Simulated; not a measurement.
# Ir(111): molecular dynamics, part 2 of 2

The plan is to see how the atoms of the slab or sheet move when hot. The start is relaxed first. Runs: 300 steps of 3 fs under a Nosé-Hoover thermostat at 300 K; 300 steps of 3 fs under a Langevin thermostat at 450 K. The slab cell is 2×2, 4 layers thick.

DFT PBE, plane waves, PAW, scalar-relativistic, no spin polarisation. The steps go on from the part before.

## (6) Frames from the trajectory

Extended XYZ, with forces in eV/Å:

```xyz
16
Lattice="5.431 0.000 0.000 2.715 4.703 0.000 0.000 0.000 19.651" Properties=species:S:1:pos:R:3:forces:R:3 pbc="T T T" time_fs=150.0 T=143 dE=0.2957
Ir    0.000    0.000    1.000    0.015    0.182   -0.756
Ir    2.715    0.000    1.000   -0.021    0.143   -0.545
Ir    1.358    2.352    1.000   -0.058    0.212   -0.489
Ir    4.073    2.352    1.000    0.116    0.106   -0.508
Ir    1.343    0.851    3.167    0.343   -0.137    0.005
Ir    4.084    0.800    3.173   -0.056    0.757   -0.048
Ir    2.760    3.195    3.153   -0.739   -0.294    0.389
Ir    5.425    3.232    3.203    0.203   -0.902   -0.822
Ir    0.040    1.638    5.304   -0.748   -0.388    0.794
Ir    2.708    1.630    5.302    0.103    0.105    0.670
Ir    1.305    4.007    5.319    1.202   -0.529    0.657
Ir    4.080    3.952    5.333   -0.589    0.361    0.330
Ir   -0.027    0.024    7.538    0.045   -0.024    0.091
Ir    2.693    0.013    7.512   -0.021    0.146    0.528
Ir    1.319    2.348    7.573    0.189    0.198   -0.314
Ir    4.050    2.359    7.541    0.017    0.062    0.019
16
Lattice="5.431 0.000 0.000 2.715 4.703 0.000 0.000 0.000 19.651" Properties=species:S:1:pos:R:3:forces:R:3 pbc="T T T" time_fs=300.0 T=212 dE=0.3350
Ir    0.000    0.000    1.000   -0.067    0.088    0.235
Ir    2.715    0.000    1.000   -0.025    0.007    0.248
Ir    1.358    2.352    1.000   -0.058    0.017    0.315
Ir    4.073    2.352    1.000   -0.059    0.057    0.259
Ir    1.355    0.741    3.240   -0.449    1.092   -0.215
Ir    4.031    0.791    3.233    0.381    0.148   -0.093
Ir    2.677    3.176    3.234    0.199   -0.676    0.290
Ir    5.407    3.130    3.248    0.112   -0.183   -0.416
Ir   -0.064    1.624    5.454    0.593   -0.712   -0.070
Ir    2.690    1.542    5.467    0.068    1.345   -0.312
Ir    1.290    3.931    5.436    1.386    0.264    0.086
Ir    4.127    3.981    5.431   -1.895   -0.647    0.545
Ir    0.001    0.079    7.705   -0.086   -0.042   -0.515
Ir    2.701    0.088    7.719    0.114   -0.014   -0.479
Ir    1.375    2.473    7.641   -0.132   -0.407    0.400
Ir    4.064    2.473    7.693   -0.082   -0.339   -0.277
16
Lattice="5.431 0.000 0.000 2.715 4.703 0.000 0.000 0.000 19.651" Properties=species:S:1:pos:R:3:forces:R:3 pbc="T T T" time_fs=450.0 T=195 dE=0.4632
Ir    0.000    0.000    1.000   -0.043    0.110    0.601
Ir    2.715    0.000    1.000    0.012    0.030    0.709
Ir    1.358    2.352    1.000   -0.111   -0.021    0.531
Ir    4.073    2.352    1.000    0.030   -0.011    0.627
Ir    1.380    0.759    3.282   -0.773    0.740   -0.206
Ir    4.055    0.799    3.296    0.416    0.048   -0.252
Ir    2.681    3.141    3.226    0.246    0.026    0.566
Ir    5.409    3.177    3.283    0.229   -0.788   -0.210
Ir   -0.017    1.627    5.558    0.131   -0.779   -0.939
Ir    2.708    1.519    5.555   -0.111    1.644   -0.858
Ir    1.302    3.931    5.556    1.353   -0.192   -0.754
Ir    4.101    3.960    5.518   -1.316   -0.582   -0.168
Ir   -0.021    0.076    7.756    0.149   -0.615   -0.266
Ir    2.724    0.052    7.694   -0.293   -0.365    0.946
Ir    1.315    2.356    7.768    0.416    0.230   -0.271
Ir    4.081    2.338    7.744   -0.334    0.524   -0.054
16
Lattice="5.431 0.000 0.000 2.715 4.703 0.000 0.000 0.000 19.651" Properties=species:S:1:pos:R:3:forces:R:3 pbc="T T T" time_fs=600.0 T=283 dE=0.4752
Ir    0.000    0.000    1.000    0.105   -0.069   -0.348
Ir    2.715    0.000    1.000   -0.089   -0.066   -0.531
Ir    1.358    2.352    1.000    0.054    0.168   -0.207
Ir    4.073    2.352    1.000    0.101    0.104   -0.296
Ir    1.381    0.852    3.174   -0.502   -0.693    0.093
Ir    4.046    0.766    3.151    1.148    0.729    0.477
Ir    2.801    3.143    3.212   -1.104    0.465   -0.066
Ir    5.448    3.202    3.207    0.016   -1.168   -0.394
Ir    0.051    1.524    5.360   -0.690    0.607    0.165
Ir    2.727    1.553    5.326   -0.023    0.704    1.002
Ir    1.304    3.997    5.347    1.402   -1.470    0.600
Ir    4.124    3.911    5.398   -0.817   -0.114   -0.237
Ir   -0.012   -0.141    7.570   -0.159    0.554    0.335
Ir    2.650   -0.143    7.651    0.478    0.585   -0.411
Ir    1.358    2.267    7.579   -0.102    0.071    0.024
Ir    4.032    2.303    7.604    0.181   -0.405   -0.204
16
Lattice="5.431 0.000 0.000 2.715 4.703 0.000 0.000 0.000 19.651" Properties=species:S:1:pos:R:3:forces:R:3 pbc="T T T" time_fs=750.0 T=407 dE=0.3858
Ir    0.000    0.000    1.000   -0.057   -0.061   -0.510
Ir    2.715    0.000    1.000    0.039   -0.211   -0.612
Ir    1.358    2.352    1.000   -0.169   -0.294   -0.902
Ir    4.073    2.352    1.000    0.103   -0.259   -0.638
Ir    1.393    0.694    3.182   -1.212    0.211   -0.538
Ir    4.021    0.720    3.202    1.239   -0.247   -0.787
Ir    2.676    3.038    3.124    0.569    0.769    0.747
Ir    5.432    3.065    3.172   -0.180   -0.183    0.045
Ir   -0.006    1.479    5.306    0.110    0.312    0.398
Ir    2.709    1.470    5.282    0.108    0.610    1.264
Ir    1.392    3.813    5.332   -0.443    0.209    0.156
Ir    4.059    3.859    5.293    0.261   -0.600    0.798
Ir    0.034   -0.007    7.535    0.016   -0.490    0.163
Ir    2.780   -0.015    7.480   -0.340   -0.344    0.698
Ir    1.371    2.273    7.561    0.229    0.200   -0.237
Ir    4.125    2.262    7.535   -0.273    0.376   -0.044
16
Lattice="5.431 0.000 0.000 2.715 4.703 0.000 0.000 0.000 19.651" Properties=species:S:1:pos:R:3:forces:R:3 pbc="T T T" time_fs=900.0 T=469 dE=0.3583
Ir    0.000    0.000    1.000    0.041   -0.132    0.695
Ir    2.715    0.000    1.000    0.072   -0.118    0.464
Ir    1.358    2.352    1.000    0.050   -0.150    0.447
Ir    4.073    2.352    1.000   -0.026   -0.092    0.509
Ir    1.406    0.709    3.277   -0.749   -0.014   -0.154
Ir    4.086    0.755    3.285    0.000   -0.569   -0.335
Ir    2.664    3.043    3.310    1.043    0.563   -0.654
Ir    5.443    3.053    3.221   -0.246    0.429    0.612
Ir   -0.021    1.505    5.506    0.521    0.264   -0.224
Ir    2.731    1.482    5.523    0.017    0.080   -0.281
Ir    1.419    3.824    5.491   -1.283    0.614    0.002
Ir    4.045    3.887    5.493    0.951   -0.558   -0.030
Ir    0.036   -0.048    7.736   -0.046    0.185   -0.286
Ir    2.740   -0.031    7.782    0.102   -0.093   -0.729
Ir    1.422    2.359    7.702   -0.349   -0.409    0.255
Ir    4.124    2.319    7.744   -0.098    0.000   -0.291
```

Reading of run 1. Against a set 300 K the second half averages 316 K with a spread of 74 K (in equilibrium 12 atoms would scatter by about 71 K, over a far longer run). The conserved energy strays from its start by at most 0.08 meV/atom, 0.3 % of the mean kinetic energy, so a step of 3 fs is short enough over this time. The farthest move is 0.22 Å, against a mean nearest distance of 2.7 Å at the start: no atom has changed site so far.

## (7) Run 2

300 steps of 3 fs under a Langevin thermostat at 450 K, starting from the last frame of an earlier run, with new velocities.

Contents of input.yaml:

```yaml
crystal:
  lattice:
    - [5.43058, 0.0, 0.0]
    - [2.71529, 4.70302, 0.0]
    - [0.0, 0.0, 19.651075]
  atoms:
    - { symbol: Ir, position: [0.0, 0.0, 0.0508878] }
    - { symbol: Ir, position: [0.49999999, 0.0, 0.0508878] }
    - { symbol: Ir, position: [-1.0e-08, 0.50000001, 0.0508878] }
    - { symbol: Ir, position: [0.49999997, 0.50000001, 0.0508878] }
    - { symbol: Ir, position: [0.18345289, 0.15078835, 0.16674313] }
    - { symbol: Ir, position: [0.67221524, 0.16053692, 0.16716953] }
    - { symbol: Ir, position: [0.16713452, 0.64697585, 0.16845194] }
    - { symbol: Ir, position: [0.6777659, 0.64914488, 0.16389151] }
    - { symbol: Ir, position: [-0.1638301, 0.32009738, 0.2801932] }
    - { symbol: Ir, position: [0.34537638, 0.31501335, 0.28103517] }
    - { symbol: Ir, position: [-0.14510291, 0.81298815, 0.27942103] }
    - { symbol: Ir, position: [0.33164201, 0.82658147, 0.27954874] }
    - { symbol: Ir, position: [0.01174516, -0.01015415, 0.39367162] }
    - { symbol: Ir, position: [0.50783119, -0.00649584, 0.39600009] }
    - { symbol: Ir, position: [0.01111216, 0.50153788, 0.39196564] }
    - { symbol: Ir, position: [0.51276357, 0.4931256, 0.39405042] }
basis:
  ecutwfc: 420.0
kpoints:
  mp_grid: { grid: [3, 3, 1] }
hamiltonian:
  xc: pbe
  pseudopotentials: { kind: paw, paw: { folder: soft_1 } }
scf:
  occupations: { method: fermi_dirac, width: 0.05 }
  lower_state_search: "off"
md:
  timestep: 3
  n_steps: 300
  ensemble: nvt_langevin
  temperature: 450.0
  initial_velocities: maxwell_boltzmann
  seed: 162536
  friction: 0.005
  constraints: [{ sites: [0, 1, 2, 3] }]
```

On the command line:

```bash
$ dft run input.yaml --threads 4 --pin off --max-ram 10240MiB --backend cpu --events-out ev --progress --plain --runs-dir out
```

The program printed (excerpt; [...] marks lines left out):

```text
Warning: md: disabling space-group detection — thermal motion breaks the input geometry's symmetry, so no spatial operation reduces the k-mesh or symmetrises the density; time reversal is kept, so that k and −k are solved as one point where they differ and the mesh holds both, and exact [...]
Warning: RAYON_NUM_THREADS=4 ignored (pool sized by the plan → 4); use --threads N
[...]
Pseudopotentials: kind: paw
Pseudopotential: Ir, paw, valence charge 17, recommended cutoff 420 eV (normal), <dir>
Functional definition: PBE
[...]
Crystal: 16 atoms, lattice volume = 501.891 Å³
[...]
md step    10: t =    30.00 fs  T =   246.3 K  F+E_penalty+E_count = -190981.07697521 eV  E_kin = 0.382021 eV  (8 SCF iters)
[...]
md step    20: t =    60.00 fs  T =   423.2 K  F+E_penalty+E_count = -190981.10586737 eV  E_kin = 0.656371 eV  (8 SCF iters)
[...]
md step    30: t =    90.00 fs  T =   357.8 K  F+E_penalty+E_count = -190980.91778455 eV  E_kin = 0.555057 eV  (8 SCF iters)
[...]
md step    38: t =   114.00 fs  T =   358.9 K  F+E_penalty+E_count = -190980.91257107 eV  E_kin = 0.556760 eV  (5 SCF iters)
md step    39: t =   117.00 fs  T =   394.5 K  F+E_penalty+E_count = -190980.91386227 eV  E_kin = 0.611960 eV  (6 SCF iters)
```

## (8) The log goes on: dynamics from the last frame of the run before

Output, continued (excerpt; [...] marks lines left out):

```text
md step    40: t =   120.00 fs  T =   390.3 K  F+E_penalty+E_count = -190980.91694112 eV  E_kin = 0.605453 eV  (8 SCF iters)
[...]
md step    63: t =   189.00 fs  T =   418.9 K  F+E_penalty+E_count = -190980.86706489 eV  E_kin = 0.649801 eV  (6 SCF iters)
[...]
md step    86: t =   258.00 fs  T =   522.4 K  F+E_penalty+E_count = -190980.72303425 eV  E_kin = 0.810265 eV  (6 SCF iters)
[...]
  atom   3  Ir    -0.24339402    -0.18992522     0.15979123
  atom   4  Ir    -0.16267221    -0.17980882     0.34627135
  atom   5  Ir    -0.97446171     0.57540444     0.56666663
  atom   6  Ir    -0.89681686     0.35094452    -0.41831787
  atom   7  Ir     0.91902757    -0.18227410    -0.17338446
  atom   8  Ir     0.79520272     0.89308337    -0.49751953
[...]
--- MD trajectory: 300 steps, t = 0.0 → 900.0 fs ---
  final state: T = 293.0 K   F+E_penalty+E_count = -190980.95138677 eV   E_kin = 0.454508 eV
```

Run time: 24 min. Hardware: 4 threads of Intel Xeon Platinum 8559C (Emerald Rapids), shared host; peak memory 2 GiB.

## (9) Frames and traces

The trajectory, every 22 steps (energies from step 0); msd is the mean square displacement from the start, of the atoms that may move:

```tsv
time (fs)	T (K)	potential energy change (meV/atom)	msd Ir (Å²)
0.0	450	0.0	0.000
66.0	413	9.4	0.011
132.0	523	17.9	0.020
198.0	492	19.8	0.023
264.0	492	33.3	0.031
330.0	550	25.2	0.037
396.0	555	27.3	0.038
462.0	540	29.5	0.034
528.0	581	17.0	0.030
594.0	435	36.0	0.031
660.0	295	34.6	0.027
726.0	536	15.6	0.024
792.0	288	32.5	0.028
858.0	377	20.3	0.022
900.0	293	17.1	0.019
```

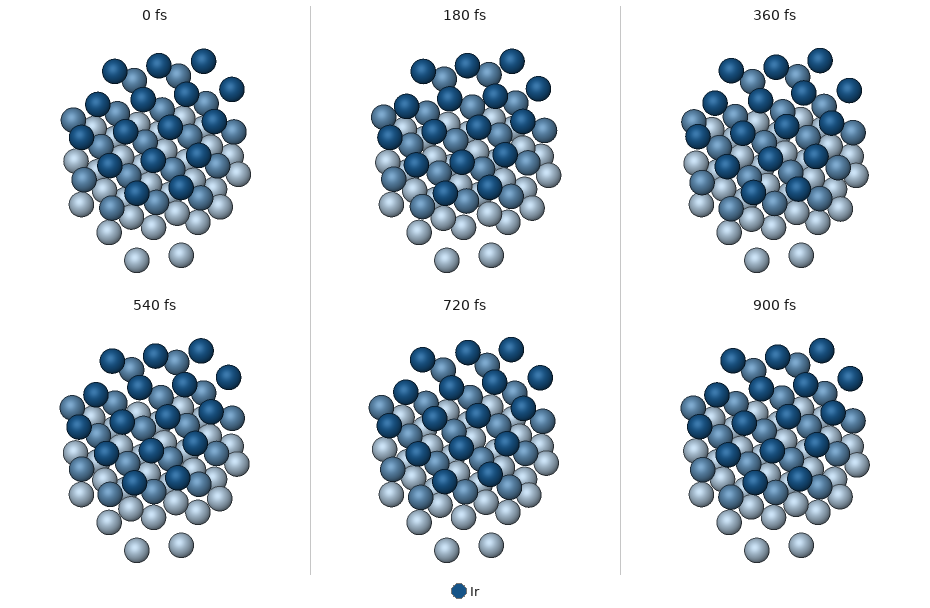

The system at six times, viewed from above, slightly tilted. Each atom of the cell is drawn once, with copies of the slab's atoms added to fill out the patch; deeper layers are paler. Atoms are followed across the cell's faces.

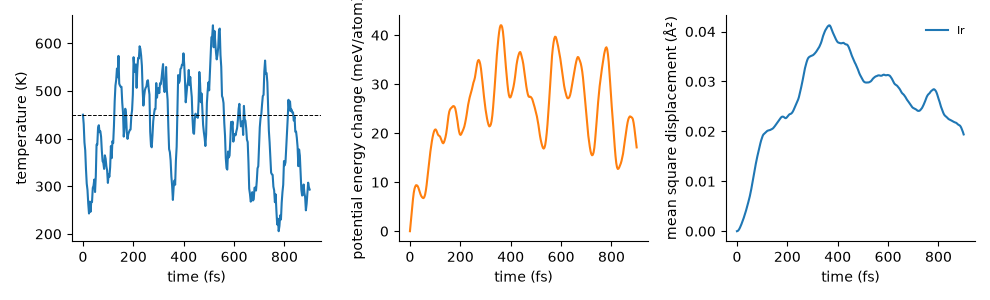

Time series of the run, each on its own scale. The dashed line is the set temperature.

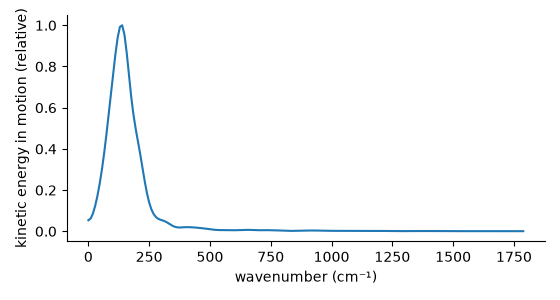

Power spectrum of the mass-weighted velocities; a run of 900 fs resolves no finer than about 74 cm⁻¹.

Maxima of the velocity power spectrum (cm⁻¹, relative height; resolution about 74 cm⁻¹): 140 (100).

## (10) Frames from the trajectory

Extended XYZ, with forces in eV/Å:

```xyz
16
Lattice="5.431 0.000 0.000 2.715 4.703 0.000 0.000 0.000 19.651" Properties=species:S:1:pos:R:3:forces:R:3 pbc="T T T" time_fs=150.0 T=509 dE=0.3572
Ir    0.000    0.000    1.000    0.050   -0.055    0.271
Ir    2.715    0.000    1.000    0.047   -0.066    0.320
Ir    1.358    2.352    1.000    0.042    0.213    0.174
Ir    4.073    2.352    1.000   -0.041   -0.104    0.042
Ir    1.414    0.896    3.205   -0.497   -1.988    0.418
Ir    4.132    0.751    3.247   -0.886   -0.345   -0.022
Ir    2.787    3.115    3.201   -1.070    0.671    0.562
Ir    5.359    3.049    3.213    1.394    1.625    0.288
Ir   -0.068    1.539    5.481    0.066    0.595   -0.349
Ir    2.637    1.593    5.490    0.359   -0.174   -0.179
Ir    1.259    3.946    5.530    0.259   -0.678   -0.977
Ir    4.004    3.940    5.574    0.413   -0.639   -1.762
Ir   -0.032   -0.044    7.623   -0.506   -0.030    1.545
Ir    2.667   -0.025    7.706   -0.029   -0.168    0.176
Ir    1.253    2.229    7.718    0.371    0.807   -0.235
Ir    4.015    2.266    7.712    0.027    0.335   -0.271
16
Lattice="5.431 0.000 0.000 2.715 4.703 0.000 0.000 0.000 19.651" Properties=species:S:1:pos:R:3:forces:R:3 pbc="T T T" time_fs=300.0 T=506 dE=0.3982
Ir    0.000    0.000    1.000   -0.293   -0.183   -0.499
Ir    2.715    0.000    1.000   -0.145   -0.191   -0.097
Ir    1.358    2.352    1.000   -0.137   -0.198   -0.436
Ir    4.073    2.352    1.000    0.083   -0.155   -0.433
Ir    1.211    0.732    3.188    2.000   -0.248    0.026
Ir    4.008    0.794    3.206    0.298   -1.464   -0.430
Ir    2.740    3.052    3.149   -0.785    0.744    0.704
Ir    5.466    3.083    3.202   -0.465    0.441   -0.316
Ir   -0.062    1.467    5.342    0.738   -0.135    1.359
Ir    2.686    1.460    5.332   -0.270    0.307    0.837
Ir    1.370    3.800    5.383    0.266    0.292    0.158
Ir    4.156    3.803    5.324   -1.857    0.371    0.448
Ir   -0.118   -0.152    7.751    0.344    0.282   -1.165
Ir    2.569   -0.153    7.525    0.746    0.589    0.954
Ir    1.347    2.241    7.670   -0.391   -0.089   -0.662
Ir    4.002    2.285    7.617   -0.133   -0.361   -0.448
16
Lattice="5.431 0.000 0.000 2.715 4.703 0.000 0.000 0.000 19.651" Properties=species:S:1:pos:R:3:forces:R:3 pbc="T T T" time_fs=450.0 T=446 dE=0.5456
Ir    0.000    0.000    1.000   -0.217   -0.247    0.179
Ir    2.715    0.000    1.000   -0.282   -0.308   -0.038
Ir    1.358    2.352    1.000   -0.197   -0.240    0.320
Ir    4.073    2.352    1.000   -0.537   -0.260   -0.300
Ir    1.296    0.670    3.248   -0.127    0.394   -0.074
Ir    3.988    0.682    3.205    0.050    0.197    0.102
Ir    2.565    3.102    3.308    1.071   -0.981   -1.008
Ir    5.281    2.982    3.184    0.683    1.090    0.371
Ir   -0.047    1.557    5.405   -0.727   -2.226    0.104
Ir    2.737    1.424    5.410   -1.390    0.728    0.429
Ir    1.177    3.749    5.396    1.652    1.633    0.345
Ir    4.000    3.849    5.478   -0.679   -0.188   -0.336
Ir   -0.166   -0.181    7.609    0.241    0.712    0.172
Ir    2.553   -0.049    7.710    0.295   -0.586   -0.386
Ir    1.228    2.286    7.554    0.133   -0.475    1.153
Ir    3.954    2.136    7.779    0.031    0.756   -1.033
16
Lattice="5.431 0.000 0.000 2.715 4.703 0.000 0.000 0.000 19.651" Properties=species:S:1:pos:R:3:forces:R:3 pbc="T T T" time_fs=600.0 T=404 dE=0.5466
Ir    0.000    0.000    1.000   -0.094   -0.102    0.381
Ir    2.715    0.000    1.000   -0.084   -0.219    0.712
Ir    1.358    2.352    1.000   -0.186   -0.112    0.241
Ir    4.073    2.352    1.000    0.100   -0.124    0.587
Ir    1.333    0.760    3.226   -0.031   -0.901    0.195
Ir    4.041    0.739    3.266    0.266   -0.248    0.466
Ir    2.704    3.055    3.178    0.273    0.609    0.833
Ir    5.497    3.041    3.327   -1.587    0.602   -0.651
Ir   -0.119    1.529    5.616   -0.040   -0.957   -1.008
Ir    2.508    1.510    5.534    1.138   -0.433   -0.035
Ir    1.214    3.822    5.577    0.487    0.623   -0.277
Ir    3.910    3.798    5.554    0.368    0.884   -1.441
Ir   -0.059   -0.153    7.755   -0.480    0.551    0.177
Ir    2.594   -0.136    7.724    0.239    0.505    0.185
Ir    1.262    2.225    7.941    0.050    0.144   -1.461
Ir    3.995    2.320    7.692   -0.418   -0.824    1.096
16
Lattice="5.431 0.000 0.000 2.715 4.703 0.000 0.000 0.000 19.651" Properties=species:S:1:pos:R:3:forces:R:3 pbc="T T T" time_fs=750.0 T=325 dE=0.4493
Ir    0.000    0.000    1.000   -0.361   -0.246    0.523
Ir    2.715    0.000    1.000   -0.288   -0.153    0.349
Ir    1.358    2.352    1.000   -0.200   -0.071    0.617
Ir    4.073    2.352    1.000   -0.257   -0.051    0.668
Ir    1.190    0.744    3.242    0.612   -0.809    0.334
Ir    3.907    0.724    3.293    0.828   -0.467   -0.161
Ir    2.581    2.969    3.360    0.556    1.635   -0.936
Ir    5.343    3.083    3.288   -0.783    0.009   -0.435
Ir   -0.111    1.522    5.454   -0.127   -0.809    0.301
Ir    2.650    1.497    5.601   -0.449   -0.567   -1.175
Ir    1.240    3.764    5.470    0.119    1.932    0.055
Ir    3.953    3.857    5.514    0.145    0.245   -0.022
Ir   -0.103   -0.020    7.786   -0.127    0.025   -0.795
Ir    2.554    0.047    7.837    0.377   -0.645   -0.754
Ir    1.215    2.385    7.630    0.061   -0.553    1.570
Ir    3.991    2.268    7.748   -0.106    0.525   -0.140
16
Lattice="5.431 0.000 0.000 2.715 4.703 0.000 0.000 0.000 19.651" Properties=species:S:1:pos:R:3:forces:R:3 pbc="T T T" time_fs=900.0 T=293 dE=0.2736
Ir    0.000    0.000    1.000   -0.168   -0.233   -0.047
Ir    2.715    0.000    1.000   -0.012   -0.312    0.050
Ir    1.358    2.352    1.000   -0.243   -0.190    0.160
Ir    4.073    2.352    1.000   -0.163   -0.180    0.346
Ir    1.373    0.651    3.179   -0.975    0.575    0.567
Ir    4.059    0.677    3.259   -0.897    0.351   -0.418
Ir    2.601    3.081    3.232    0.919   -0.182   -0.173
Ir    5.326    2.994    3.269    0.795    0.893   -0.497
Ir   -0.130    1.487    5.411    0.658    0.284    0.811
Ir    2.531    1.567    5.349    1.425   -0.978    1.443
Ir    1.304    3.900    5.503   -0.720   -0.458   -0.876
Ir    4.019    3.853    5.486   -0.208    0.084   -0.550
Ir   -0.018   -0.073    7.650   -0.156    0.166    0.523
Ir    2.731   -0.124    7.709   -0.560    0.639   -0.310
Ir    1.301    2.320    7.683    0.085   -0.429   -0.325
Ir    3.996    2.280    7.714    0.218   -0.031   -0.702
```

On run 2: Against a set 450 K the second half averages 408 K with a spread of 103 K (in equilibrium 12 atoms would scatter by about 106 K, over a far longer run). The farthest move is 0.34 Å, against a mean nearest distance of 2.7 Å at the start: no atom has changed site so far.

## (11) Results

This closing draws on all 2 parts.

| quantity | value |
| --- | --- |
| relaxation of the start | 1 moves, 0.009 eV lower |
| run 1: length | 300 steps of 3 fs |
| run 1: temperature, first and last step | 300 and 469 K |
| run 1: temperature, second half | mean 316 K, from 155 to 471 K |
| run 1: potential energy, second half | +29 meV/atom from this run's first step |
| run 1: largest change of the conserved energy | 0.08 meV/atom |
| run 1: mean square displacement, second half | Ir 0.013 Å² |
| run 2: length | 300 steps of 3 fs |
| run 2: temperature, first and last step | 450 and 293 K |
| run 2: temperature, second half | mean 408 K, from 206 to 638 K |
| run 2: potential energy, second half | +26 meV/atom from this run's first step |
| run 2: mean square displacement, second half | Ir 0.028 Å² |

**Reading.** Mean temperatures of the second halves: 316 K, 408 K. In the last run: the farthest move is 0.34 Å, against a mean nearest distance of 2.7 Å at the start: no atom has changed site so far. 900 fs on 16 atoms is far too short and small for converged averages.
